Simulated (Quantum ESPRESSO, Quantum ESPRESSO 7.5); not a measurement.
**graphene, 1 layer: cutoff convergence**

Aim: how far one choice must go before the vacuum level and the energy of graphene, 1 layer stand still, and what it costs.

Method: plane-wave DFT, PBE, GBRV ultrasoft pseudopotentials, in Quantum ESPRESSO 7.5.

## 1. The starting structure

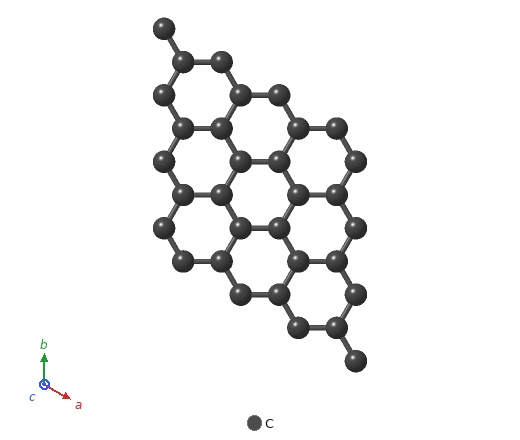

The cell as given, from above (carbon dark grey). 4×4×1 cells are drawn.

The cell holds 2 atoms: 2 C. Its edges and angles: a = 2.467 Å, b = 2.467 Å, c = 17.000 Å, α = 90.0°, β = 90.0°, γ = 120.0°. It derives from C. Vacuum lies along c.

## 2. SCF with pw.x: ecutwfc 60 Ry, ecutrho 300 Ry

The first run is the reference of the series.

File c0.in:

```
&control
  prefix = 'c0'
  outdir = './out'
  pseudo_dir = './pseudo'
  calculation = 'scf'
  tprnfor = .true.
/
&system
  ibrav = 0
  nat = 2
  ntyp = 1
  ecutwfc = 60
  ecutrho = 300
  occupations = 'smearing'
  smearing = 'fd'
  degauss = 0.004
  assume_isolated = 'esm'
  esm_bc = 'bc1'
/
&electrons
  conv_thr = 1e-07
  mixing_beta = 0.4
  electron_maxstep = 120
  mixing_mode = 'local-TF'
/
ATOMIC_SPECIES
  C   12.0110  c_pbe_v1.2.uspp.F.UPF
CELL_PARAMETERS angstrom
  2.46700000000000 0.00000000000000 0.00000000000000
  -1.23350000000000 2.13648467113621 0.00000000000000
  0.00000000000000 0.00000000000000 17.00000000000000
ATOMIC_POSITIONS crystal
  C   0.666666666667 0.333333333333 0.000000000000
  C   0.333333333333 0.666666666667 0.000000000000
K_POINTS automatic
  12 12 1 0 0 0
```

Launch:

```bash
OMP_NUM_THREADS=1 mpirun -n 4 pw.x -nk 4 -in c0.in > c0.out
```

What it wrote:

```text
Program PWSCF v.7.5 starts
[citation notice left out]

     Parallel version (MPI & OpenMP), running on       4 processor cores
     Number of MPI processes:                 4
     Threads/MPI process:                     1

     MPI processes distributed on     1 nodes
[...]
Current dimensions of program PWSCF are:
     Max number of different atomic species (ntypx) = 10
     Max number of k-points (npk) =  40000
     Max angular momentum in pseudopotentials (lmaxx) =  4
     Message from routine setup:
     using ibrav=0 with symmetry is DISCOURAGED, use correct ibrav instead

     K-points division:     npool     =       4
     Subspace diagonalization in iterative solution of the eigenvalue problem:
     a serial algorithm will be used

     G-vector sticks info
     --------------------
     sticks:   dense  smooth     PW     G-vecs:    dense   smooth      PW
     Sum         439     361    109                52971    38067    6557

     Using Slab Decomposition

     bravais-lattice index     =            0
     lattice parameter (alat)  =       4.6620  a.u.
     unit-cell volume          =     604.6645 (a.u.)^3
     number of atoms/cell      =            2
     number of atomic types    =            1
     number of electrons       =         8.00
     number of Kohn-Sham states=            8
     kinetic-energy cutoff     =      60.0000  Ry
     charge density cutoff     =     300.0000  Ry
     scf convergence threshold =      1.0E-07
     mixing beta               =       0.4000
     number of iterations used =            8  local-TF  mixing
     Exchange-correlation= SLA  PW   PBE  PBE
                           (   1   4   3   4   0   0   0)

     Effective Screening Medium Method
     =================================
     Boundary Conditions: Vacuum-Slab-Vacuum
     total charge in unit cell        =   0.0000
     grid points for fit at edges     =        4

     celldm(1)=   4.661954  celldm(2)=   0.000000  celldm(3)=   0.000000
     celldm(4)=   0.000000  celldm(5)=   0.000000  celldm(6)=   0.000000

     crystal axes: (cart. coord. in units of alat)
               a(1) = (   1.000000   0.000000   0.000000 )
               a(2) = (  -0.500000   0.866025   0.000000 )
               a(3) = (   0.000000   0.000000   6.890961 )

     reciprocal axes: (cart. coord. in units 2 pi/alat)
               b(1) = (  1.000000  0.577350 -0.000000 )
               b(2) = (  0.000000  1.154701  0.000000 )
               b(3) = (  0.000000 -0.000000  0.145118 )

     PseudoPot. # 1 for C  read from file:
     ./pseudo/c_pbe_v1.2.uspp.F.UPF
     Pseudo is Ultrasoft + core correction, Zval =  4.0
     Generated by new atomic code, or converted to UPF format
     Using radial grid of  721 points,  4 beta functions with:
                l(1) =   0
                l(2) =   0
                l(3) =   1
                l(4) =   1
     Q(r) pseudized with  8 coefficients,  rinner =    1.100   1.100   1.100

     atomic species   valence    mass     pseudopotential
     C                 4.00    12.01100     C ( 1.00)

     24 Sym. Ops., with inversion, found

   Cartesian axes

     site n.     atom                  positions (alat units)
         1        C      tau(   1) = (   0.5000000   0.2886751   0.0000000  )
         2        C      tau(   2) = (  -0.0000000   0.5773503   0.0000000  )

     number of k points=    19  Fermi-Dirac smearing, width (Ry)=  0.0040
                       cart. coord. in units 2pi/alat
        k(    1) = (   0.0000000   0.0000000   0.0000000), wk =   0.0138889
        k(    2) = (   0.0000000   0.0962250   0.0000000), wk =   0.0833333
        k(    3) = (   0.0000000   0.1924501   0.0000000), wk =   0.0833333
        k(    4) = (   0.0000000   0.2886751   0.0000000), wk =   0.0833333
        k(    5) = (   0.0000000   0.3849002   0.0000000), wk =   0.0833333
        k(    6) = (   0.0000000   0.4811252   0.0000000), wk =   0.0833333
        k(    7) = (   0.0000000  -0.5773503   0.0000000), wk =   0.0416667
        k(    8) = (   0.0833333   0.1443376   0.0000000), wk =   0.0833333
        k(    9) = (   0.0833333   0.2405626   0.0000000), wk =   0.1666667
        k(   10) = (   0.0833333   0.3367877   0.0000000), wk =   0.1666667
[...]
k(   19) = (   0.3333333   0.5773503   0.0000000), wk =   0.0277778

     Dense  grid:    52971 G-vectors     FFT dimensions: (  25,  25, 180)

     Smooth grid:    38067 G-vectors     FFT dimensions: (  24,  24, 160)

     Estimated max dynamical RAM per process >      57.20 MB

     Estimated total dynamical RAM >     189.98 MB

     Initial potential from superposition of free atoms

     starting charge       7.9999, renormalised to       8.0000

     negative rho (up, down):  9.328E-05 0.000E+00
     Starting wfcs are    8 randomized atomic wfcs

     total cpu time spent up to now is        0.4 secs

     per-process dynamical memory:    30.5 Mb

     Self-consistent Calculation

     iteration #  1     ecut=    60.00 Ry     beta= 0.40
     Davidson diagonalization with overlap
     ethr =  1.00E-02,  avg # of iterations =  4.8

     total cpu time spent up to now is        1.1 secs

     total energy              =     -22.99918982 Ry
     estimated scf accuracy    <       0.11219902 Ry

     iteration #  2     ecut=    60.00 Ry     beta= 0.40
[...]
total energy              =     -22.99586580 Ry
     estimated scf accuracy    <       0.09846235 Ry

     iteration #  3     ecut=    60.00 Ry     beta= 0.40
[...]
total energy              =     -22.98300700 Ry
     estimated scf accuracy    <       0.04144354 Ry

     iteration #  4     ecut=    60.00 Ry     beta= 0.40
[...]
total energy              =     -22.98588873 Ry
     estimated scf accuracy    <       0.01489117 Ry

     iteration #  5     ecut=    60.00 Ry     beta= 0.40
[...]
c_bands:  1 eigenvalues not converged
     c_bands:  2 eigenvalues not converged
[...]
total energy              =     -22.98571807 Ry
     estimated scf accuracy    <       0.01427837 Ry

     iteration #  6     ecut=    60.00 Ry     beta= 0.40
[...]
c_bands:  2 eigenvalues not converged
[...]
negative rho (up, down):  3.870E-04 0.000E+00

[...]
total energy              =     -22.98799354 Ry
     estimated scf accuracy    <       0.01343291 Ry

     iteration #  7     ecut=    60.00 Ry     beta= 0.40
[...]
negative rho (up, down):  9.764E-05 0.000E+00

[...]
total energy              =     -22.98874006 Ry
     estimated scf accuracy    <       0.03594367 Ry

     iteration #  8     ecut=    60.00 Ry     beta= 0.40
[...]
negative rho (up, down):  1.170E-05 0.000E+00

[...]
total energy              =     -22.98835038 Ry
     estimated scf accuracy    <       0.02808475 Ry

     iteration #  9     ecut=    60.00 Ry     beta= 0.40
[...]
negative rho (up, down):  3.594E-04 0.000E+00

[...]
total energy              =     -22.98579380 Ry
     estimated scf accuracy    <       0.02159774 Ry

     iteration # 10     ecut=    60.00 Ry     beta= 0.40
[...]
negative rho (up, down):  1.653E-02 0.000E+00

[...]
total energy              =     -22.98489694 Ry
     estimated scf accuracy    <       0.01078662 Ry

     iteration # 11     ecut=    60.00 Ry     beta= 0.40
[...]
c_bands:  2 eigenvalues not converged
     c_bands:  1 eigenvalues not converged
     c_bands:  1 eigenvalues not converged
     c_bands:  1 eigenvalues not converged
     c_bands:  2 eigenvalues not converged
[...]
negative rho (up, down):  1.279E-03 0.000E+00

[...]
total energy              =     -22.98070170 Ry
     estimated scf accuracy    <       0.01375712 Ry

     iteration # 12     ecut=    60.00 Ry     beta= 0.40
[...]
negative rho (up, down):  1.270E-03 0.000E+00

[...]
total energy              =     -22.98108784 Ry
     estimated scf accuracy    <       0.00144291 Ry

     iteration # 13     ecut=    60.00 Ry     beta= 0.40
[...]
c_bands:  1 eigenvalues not converged
[...]
negative rho (up, down):  7.712E-04 0.000E+00

[...]
total energy              =     -22.98112397 Ry
     estimated scf accuracy    <       0.00102344 Ry

     iteration # 14     ecut=    60.00 Ry     beta= 0.40
[...]
c_bands:  1 eigenvalues not converged
[...]
negative rho (up, down):  2.477E-04 0.000E+00

[...]
total energy              =     -22.98129110 Ry
     estimated scf accuracy    <       0.00014293 Ry

     iteration # 15     ecut=    60.00 Ry     beta= 0.40
[...]
c_bands:  1 eigenvalues not converged
     c_bands:  1 eigenvalues not converged
[...]
negative rho (up, down):  2.341E-04 0.000E+00

[...]
total energy              =     -22.98128067 Ry
     estimated scf accuracy    <       0.00015740 Ry

     iteration # 16     ecut=    60.00 Ry     beta= 0.40
[...]
c_bands:  1 eigenvalues not converged
[...]
negative rho (up, down):  2.465E-04 0.000E+00

[...]
total energy              =     -22.98131078 Ry
     estimated scf accuracy    <       0.00001312 Ry

     iteration # 17     ecut=    60.00 Ry     beta= 0.40
[...]
negative rho (up, down):  2.344E-04 0.000E+00

[...]
total energy              =     -22.98133611 Ry
     estimated scf accuracy    <       0.00000128 Ry

     iteration # 18     ecut=    60.00 Ry     beta= 0.40
[...]
negative rho (up, down):  2.355E-04 0.000E+00

[...]
total energy              =     -22.98133868 Ry
     estimated scf accuracy    <       0.00000307 Ry

     iteration # 19     ecut=    60.00 Ry     beta= 0.40
[...]
negative rho (up, down):  2.272E-04 0.000E+00

[...]
total energy              =     -22.98133621 Ry
     estimated scf accuracy    <       0.00000549 Ry

     iteration # 20     ecut=    60.00 Ry     beta= 0.40
[...]
negative rho (up, down):  2.272E-04 0.000E+00

[...]
total energy              =     -22.98133620 Ry
     estimated scf accuracy    <       0.00000088 Ry

     iteration # 21     ecut=    60.00 Ry     beta= 0.40
[...]
negative rho (up, down):  2.222E-04 0.000E+00

[...]
End of self-consistent calculation

          k = 0.0000 0.0000 0.0000 (  4735 PWs)   bands (ev):

   -23.7381 -11.8575  -7.2961  -7.2961  -1.0343  -0.2752  -0.0531   1.4000

          k = 0.0000 0.0962 0.0000 (  4734 PWs)   bands (ev):

   -23.5744 -11.6619  -7.9456  -7.6341  -0.8115  -0.0497   0.1744   1.6238

          k = 0.0000 0.1925 0.0000 (  4752 PWs)   bands (ev):

   -23.0852 -11.0805  -9.5801  -8.4254  -0.1422   0.6261   0.8556   2.2955

          k = 0.0000 0.2887 0.0000 (  4738 PWs)   bands (ev):

   -22.2762 -11.6744 -10.1324  -9.3037   0.9710   1.7383   1.9924   2.9574

          k = 0.0000 0.3849 0.0000 (  4748 PWs)   bands (ev):

   -21.1595 -13.8733 -10.0358  -8.8680   0.6492   2.5181   3.4408   3.6075

          k = 0.0000 0.4811 0.0000 (  4748 PWs)   bands (ev):

   -19.7665 -15.9691 -10.5079  -7.4500  -1.4790   3.2086   4.5295   5.3422

[...]
the Fermi energy is    -4.2518 ev

!    total energy              =     -22.98133722 Ry
     estimated scf accuracy    <       0.00000009 Ry
     smearing contrib. (-TS)   =      -0.00015403 Ry
     internal energy E=F+TS    =     -22.98118319 Ry

     The total energy is F=E-TS. E is the sum of the following terms:
     one-electron contribution =      46.26850490 Ry
     hartree contribution      =     -22.47805734 Ry
     xc contribution           =      -7.26447524 Ry
     ewald contribution        =     -39.50715551 Ry

     convergence has been achieved in  21 iterations

     negative rho (up, down):  2.222E-04 0.000E+00

     Forces acting on atoms (cartesian axes, Ry/au):

     atom    1 type  1   force =    -0.00000000   -0.00000000    0.00000000
     atom    2 type  1   force =     0.00000000    0.00000000   -0.00000000

     Total force =     0.000000     Total SCF correction =     0.000000

[...]
=------------------------------------------------------------------------------=
   JOB DONE.
=------------------------------------------------------------------------------=
```

The job ended after 16 s (4 MPI ranks of Arm Neoverse V1, shared host; peak memory 0.3 GiB).

This step gave:

- free energy: -312.6770 eV
- energy at zero smearing: -312.6760 eV
- Fermi energy: -4.252 eV
- valence top, on the run's zero: -4.252 eV
- conduction bottom, on the run's zero: -4.252 eV
- gap by band count: 2.22e-8 eV
- vacuum line at the lower end of the cell, over the Fermi level: 4.252 eV
- vacuum line at the upper end of the cell, over the Fermi level: 4.252 eV

Electrostatic potential energy of an electron; zero at the Fermi level. The potential energy, planar mean by z:

```tsv
z (Å)	potential energy, planar mean (eV)
-8	4.25
-7	4.25
-6	4.25
-5	4.25
-4	4.25
-3	4.25
-2	4.18
-1	1.86
0	-28.6
1	1.86
2	4.18
3	4.25
4	4.25
5	4.25
6	4.25
7	4.25
8	4.25
```

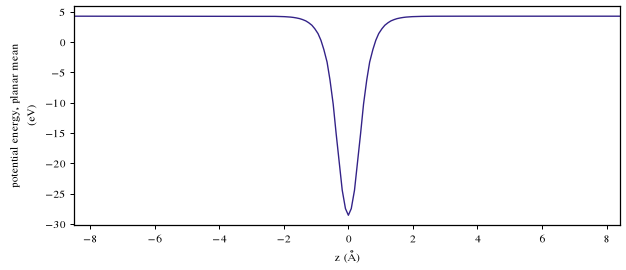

Potential energy, planar mean, plotted against z.

The program's own clock; routines nest. Time by routine:

```tsv
routine	wall time (s)	calls
PWSCF	15.12	1
electrons	14.65	1
c_bands	7.69	21
cegterg	5.63	105
h_psi	4.83	776
fftw	4.76	6618
mix_rho	4.69	21
vloc_psi	4.54	776
ffts	3.03	2225
sum_band	1.04	21
v_of_rho	0.84	22
fft	0.4	295
newd	0.33	22
init_run	0.32	1
```

By band count these two levels touch or overlap: there is no gap, and they are no band edges.

The vacuum levels are read from the outermost 0.7 Å of the cell on either side.

The run needed 21 iterations to bring the estimated error under 1e-07 Ry.

Inside the slab this potential holds the local part of the pseudopotentials, which can be repulsive at the nuclei; only its value in the vacuum has a meaning of its own.

## 3. SCF with pw.x: ecutwfc 50 Ry, ecutrho 250 Ry

c1.in, as its differences from the input of step 2:

```diff
@@ -1,3 +1,3 @@
 &control
-  prefix = 'c0'
+  prefix = 'c1'
   outdir = './out'
@@ -11,4 +11,4 @@
   ntyp = 1
-  ecutwfc = 60
-  ecutrho = 300
+  ecutwfc = 50
+  ecutrho = 250
   occupations = 'smearing'
```

Launch:

```bash
OMP_NUM_THREADS=1 mpirun -n 4 pw.x -nk 4 -in c1.in > c1.out
```

What it wrote:

```text
[banner, memory and clock lines left out]
Program PWSCF v.7.5 starts
[...]
Message from routine setup:
[...]
number of electrons       =         8.00
     number of Kohn-Sham states=            8
     kinetic-energy cutoff     =      50.0000  Ry
     charge density cutoff     =     250.0000  Ry
[...]
number of k points=    19  Fermi-Dirac smearing, width (Ry)=  0.0040
[...]
Dense  grid:    40367 G-vectors     FFT dimensions: (  24,  24, 162)
[...]
negative rho (up, down):  1.599E-04 0.000E+00
     Starting wfcs are    8 randomized atomic wfcs
[...]
negative rho (up, down):  3.275E-07 0.000E+00
[...]
estimated scf accuracy    <       0.12000580 Ry
[...]
estimated scf accuracy    <       0.09723570 Ry
[...]
estimated scf accuracy    <       0.02384804 Ry
[...]
estimated scf accuracy    <       0.01318025 Ry
[...]
negative rho (up, down):  1.554E-07 0.000E+00
[...]
estimated scf accuracy    <       0.01244685 Ry
[...]
negative rho (up, down):  1.103E-04 0.000E+00
[...]
estimated scf accuracy    <       0.01715982 Ry
[...]
negative rho (up, down):  4.057E-05 0.000E+00
[...]
estimated scf accuracy    <       0.02588850 Ry
[...]
negative rho (up, down):  5.811E-05 0.000E+00
[...]
estimated scf accuracy    <       0.01395584 Ry
[...]
negative rho (up, down):  8.453E-04 0.000E+00
[...]
estimated scf accuracy    <       0.00372290 Ry
[...]
negative rho (up, down):  7.105E-04 0.000E+00
[...]
estimated scf accuracy    <       0.00270906 Ry
[...]
negative rho (up, down):  6.255E-04 0.000E+00
[...]
estimated scf accuracy    <       0.00102132 Ry
[...]
negative rho (up, down):  4.984E-04 0.000E+00
[...]
estimated scf accuracy    <       0.00011460 Ry
[...]
negative rho (up, down):  4.416E-04 0.000E+00
[...]
estimated scf accuracy    <       0.00010246 Ry
[...]
negative rho (up, down):  3.470E-04 0.000E+00
[...]
estimated scf accuracy    <       0.00001410 Ry
[...]
negative rho (up, down):  1.471E-04 0.000E+00
[...]
estimated scf accuracy    <       0.00007724 Ry
[...]
negative rho (up, down):  7.252E-05 0.000E+00
[...]
estimated scf accuracy    <       0.00001018 Ry
[...]
negative rho (up, down):  1.714E-05 0.000E+00
[...]
estimated scf accuracy    <       0.00000140 Ry
[...]
negative rho (up, down):  1.606E-05 0.000E+00
[...]
estimated scf accuracy    <       0.00000397 Ry
[...]
negative rho (up, down):  1.511E-05 0.000E+00
[...]
estimated scf accuracy    <       0.00000010 Ry
[...]
negative rho (up, down):  1.455E-05 0.000E+00
[...]
the Fermi energy is    -4.2550 ev
!    total energy              =     -22.98129177 Ry
     estimated scf accuracy    <       0.00000005 Ry
     smearing contrib. (-TS)   =      -0.00015403 Ry
     internal energy E=F+TS    =     -22.98113774 Ry
[...]
one-electron contribution =      46.26870685 Ry
     hartree contribution      =     -22.47825286 Ry
     xc contribution           =      -7.26443621 Ry
     ewald contribution        =     -39.50715551 Ry
     convergence has been achieved in  20 iterations
     negative rho (up, down):  1.455E-05 0.000E+00
[...]
Total force =     0.000000     Total SCF correction =     0.000000
[...]
```

It took 14 s on 4 MPI ranks; peak memory 0.27 GiB.

Numbers from this step:

* free energy: -312.6764 eV
* energy at zero smearing: -312.6754 eV
* Fermi energy: -4.255 eV
* valence top, on the run's zero: -4.255 eV
* conduction bottom, on the run's zero: -4.255 eV
* gap by band count: 7.00e-9 eV
* vacuum line at the lower end of the cell, over the Fermi level: 4.255 eV
* vacuum line at the upper end of the cell, over the Fermi level: 4.255 eV

The program's own clock; routines nest. Time by routine:

```tsv
routine	wall time (s)	calls
PWSCF	13.19	1
electrons	12.79	1
c_bands	6.62	20
cegterg	5.27	100
h_psi	4.56	870
fftw	4.43	6754
mix_rho	4.31	20
vloc_psi	4.3	870
ffts	2.94	2148
sum_band	0.85	20
v_of_rho	0.74	21
fft	0.48	282
init_run	0.27	1
newd	0.23	21
```

By band count these two levels touch or overlap: there is no gap, and they are no band edges.

Counted from each run's own zero (the Fermi level), the vacuum level differs from the first run's by +3 meV.

(Continued in part 2 of 3.)

[Logs are printed without paths, hosts, clocks, repeated set-up lines and the standing remarks that a program may print on its own settings, such as how far it seeks lower states.]

[Hosts, paths, dates, database ids (printed as entryN), source tags and the programs' standing remarks are cut or masked in the printed files.]

[Maps of the electrostatic potential energy from the unnamed code leave out the sawtooth potential of an applied field or a dipole correction, so their vacuum need not be flat; planar profiles and work functions include it.]
